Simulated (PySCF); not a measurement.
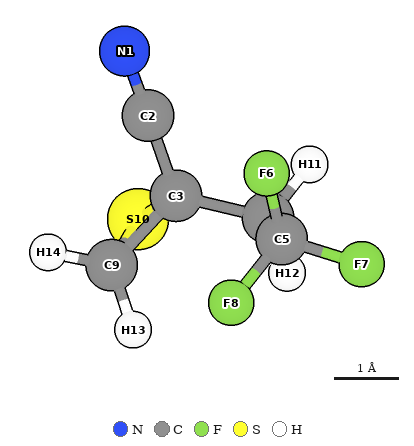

Fig. 1: The input geometry (ball-and-stick view, seen at a tilt; atoms are numbered from 1 in the order of the input).

## C5H4F3NS: NMR shielding calculation

System: C5H4F3NS.
Method: GIAO KT3/6-31G* NMR shielding, non-relativistic, gas phase (PySCF 2.14.0).

The geometry comes from this level: GFN2-xTB. Figures and captions count atoms from 1; the log counts them from 0 in places.

## Input file
```
{"job": {"kind": "nmr", "xc": "KT3", "basis": "6-31G*", "pop": true}, "charge": 0, "multiplicity": 1}
N     -1.717991     2.379165     0.300921
C     -1.301669     1.338037     0.079038
C     -0.820159     0.024021    -0.209217
C      0.544320    -0.040466    -0.870480
C      1.654775     0.315025     0.109037
F      1.580360     1.576144     0.543340
F      2.860995     0.165434    -0.453222
F      1.639379    -0.470023     1.197795
C     -1.252949    -1.081385     0.697349
S     -2.096165    -1.091211    -0.891655
H      0.603186     0.658486    -1.708592
H      0.733378    -1.051790    -1.238203
H     -0.558858    -1.893318     0.871009
H     -1.869280    -0.828592     1.550714
```

The first line tells a small driver script what to run in PySCF; the rest is the geometry in Å.

Run on 1 CPU thread, shared host.

Run as:
```bash
OMP_NUM_THREADS=1 python <driver script> task.json out
```

## What the program printed
```
coarse grid: 13856 points
cycle   1  E = -955.5098931888  dE =  1.617e+00  |g| = 1.157e+00  |ddm| = 4.168e+00
cycle   2  E = -954.7038074463  dE =  8.061e-01  |g| = 2.365e+00  |ddm| = 2.782e+00
cycle   3  E = -955.6768089091  dE = -9.730e-01  |g| = 5.555e-01  |ddm| = 2.265e+00
cycle   4  E = -955.7454548306  dE = -6.865e-02  |g| = 1.379e-01  |ddm| = 5.762e-01
cycle   5  E = -955.7492659097  dE = -3.811e-03  |g| = 4.454e-02  |ddm| = 1.621e-01
cycle   6  E = -955.7497025922  dE = -4.367e-04  |g| = 1.277e-02  |ddm| = 5.671e-02
cycle   7  E = -955.7497434386  dE = -4.085e-05  |g| = 3.960e-03  |ddm| = 2.148e-02
cycle   8  E = -955.7497474764  dE = -4.038e-06  |g| = 1.361e-03  |ddm| = 6.433e-03
final grid: 135080 points
cycle   9  E = -955.6393508852  dE = -1.343e-04  |g| = 1.923e-02  |ddm| = 5.088e-02
cycle  10  E = -955.6392468463  dE =  1.040e-04  |g| = 3.161e-02  |ddm| = 3.539e-02
cycle  11  E = -955.6394068850  dE = -1.600e-04  |g| = 2.783e-03  |ddm| = 2.249e-02
cycle  12  E = -955.6394084111  dE = -1.526e-06  |g| = 1.277e-03  |ddm| = 3.478e-03
cycle  13  E = -955.6394087817  dE = -3.706e-07  |g| = 2.345e-04  |ddm| = 1.223e-03
cycle  14  E = -955.6394087928  dE = -1.114e-08  |g| = 1.153e-04  |ddm| = 4.537e-04
cycle  15  E = -955.6394087966  dE = -3.743e-09  |g| = 2.361e-05  |ddm| = 1.810e-04
cycle  16  E = -955.6394087967  dE = -1.326e-10  |g| = 6.355e-06  |ddm| = 3.018e-05
```

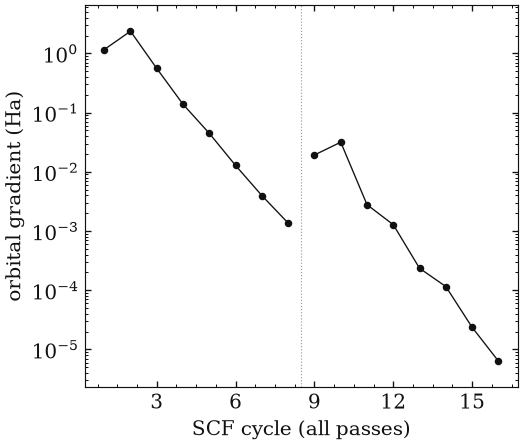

Fig. 2: Convergence of the self-consistent field: orbital gradient against the SCF cycle. The dotted line marks the change from a coarse to the final integration grid. The first 8 cycles use a coarse grid, the final grid takes over at cycle 9, and the field converges after 16 cycles in all.

```
converged SCF energy = -955.6394087967

GIAO shielding tensors (ppm)
atom      isotropic    diamagn.    paramagn.     s11        s22        s33       span
  0 N       21.338     343.658    -322.320   -115.566   -109.742    289.321    404.887
  1 C       95.616     254.991    -159.375     -5.903      0.984    291.767    297.670
  2 C      167.933     251.174     -83.242    138.330    166.917    198.551     60.220
  3 C      147.832     251.725    -103.893    124.868    147.370    171.258     46.389
  4 C       69.818     241.717    -171.899     66.294     69.944     73.217      6.923
  5 F      265.075     475.457    -210.382    192.104    264.975    338.145    146.041
  6 F      260.502     470.673    -210.171    185.997    251.127    344.381    158.384
  7 F      265.897     477.481    -211.584    191.794    267.697    338.200    146.406
  8 C      159.865     253.924     -94.059    131.491    170.990    177.114     45.623
  9 S      604.890    1053.833    -448.943     80.435    716.450   1017.786    937.352
 10 H       29.460      29.690      -0.230     25.643     29.438     33.298      7.655
 11 H       30.701      30.371       0.330     25.446     31.309     35.350      9.905
 12 H       29.623      30.516      -0.892     24.760     27.041     37.069     12.308
 13 H       29.479      29.385       0.094     24.871     25.925     37.641     12.770
```

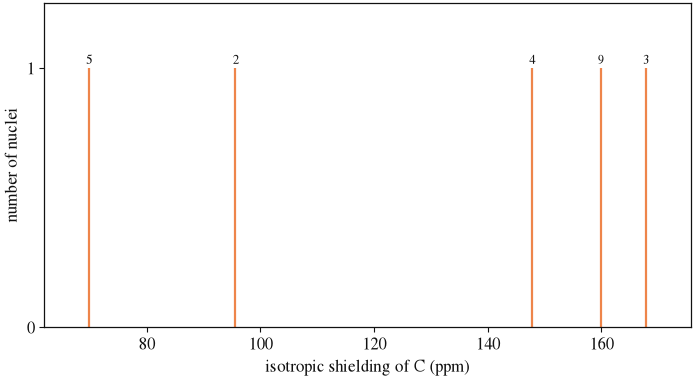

Fig. 3: Isotropic shieldings of the carbon nuclei in this fixed geometry, labelled by atom number; shielding grows to the right, so chemical shift grows to the left. The least shielded is C5 (69.8 ppm), the most shielded C3 (167.9 ppm).

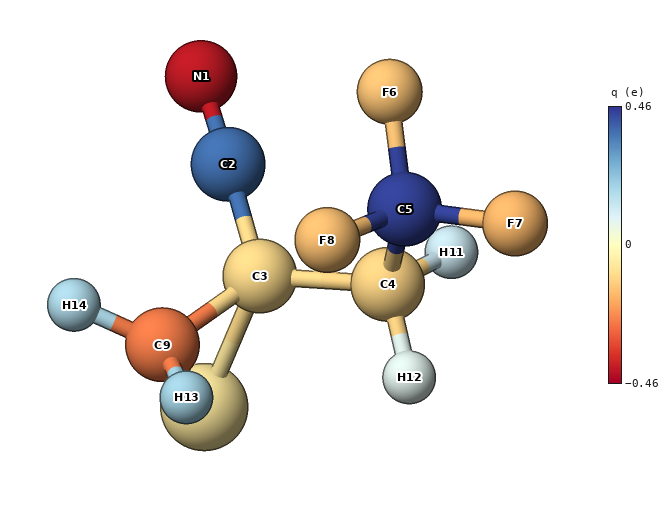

Fig. 4: ESP-fitted charges, as the colour of each atom (ball-and-stick view, seen at a tilt; atoms are numbered from 1 in the order of the input). By element: N −0.41, C −0.25 to +0.44, F −0.16 to −0.14, S −0.06 and H +0.08 to +0.19 e.

## Results in brief

| quantity | value |
| --- | --- |
| outcome | converged |
| total energy | −955.639409 hartree |
| HOMO | −6.22 eV |
| LUMO | −2.09 eV |
| dipole moment | 3.38 D |
| isotropic shielding, N | 21.3 ppm |
| isotropic shielding, C | 69.8 to 167.9 ppm |
| isotropic shielding, F | 260.5 to 265.9 ppm |
| isotropic shielding, S | 604.9 ppm |
| isotropic shielding, H | 29.5 to 30.7 ppm |
| wall time | 43 s |
| peak memory | 0.68 GiB |

## Remarks

Settings chosen away from the usual ones: KT3/6-31G*.

Hardware used: one thread of Intel Xeon at 2.6 GHz. The machine was shared with other jobs.
